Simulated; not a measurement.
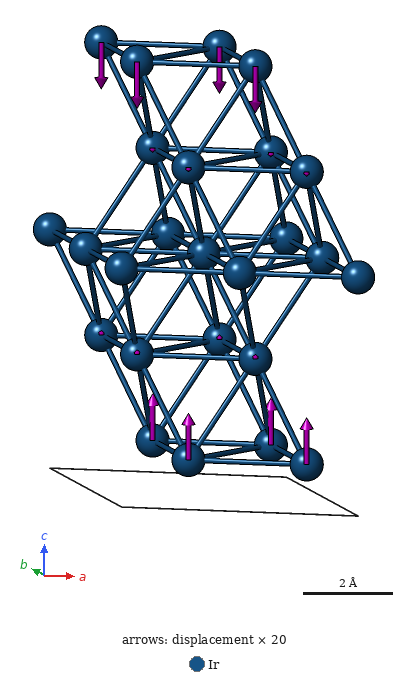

This is a relaxation of a slab of composition Ir (cut from the Fm-3m phase). The starting structure is drawn; purple arrows show the displacements, magnified 20 times.

Style: ball-and-stick. Shown: the 2 × 2 repeat of the cell, outlined in the plane, without the vacuum, slightly off an axis.

The slab is the (1 1 1) face of Ir.

Method: DFT PBE, scalar-relativistic, plane waves, PAW. Settings: plane-wave cutoff 420 eV; k-point mesh 15 × 15 × 1; occupations gaussian; smearing width 0.1 eV; no spin polarisation; dipole correction; atoms relaxed in a fixed cell; force threshold 0.02 eV/Å; at most 60 steps.

What happened in the run?

Answer. The energy falls by 25.1 meV per cell of the calculation in 2 accepted moves (3 points after the start). The largest force component goes from 0.48 to 0.0046 eV/Å. The line search rejected the trial step at point 1 of the run, counted from 0. The largest moves relative to the structure's centre, 0.054 Å, are those of Ir atoms. The cell doesn't change. Near-neighbour distances that change, for instance: Ir–Ir 2.737 → 2.698 Å, Ir–Ir 2.737 → 2.732 Å.

A run of the PBE relaxation behind this (5 atoms in its input) took 60 s of wall time on 2 threads of Arm Neoverse V1, with a peak memory of 0.47 GiB. Launch command: `dft run input.yaml --threads 2 --pin off --max-ram 5632MiB --backend cpu --events-out ev --progress --plain --runs-dir out`. The host was shared, so the time is rough. The program was a development build.
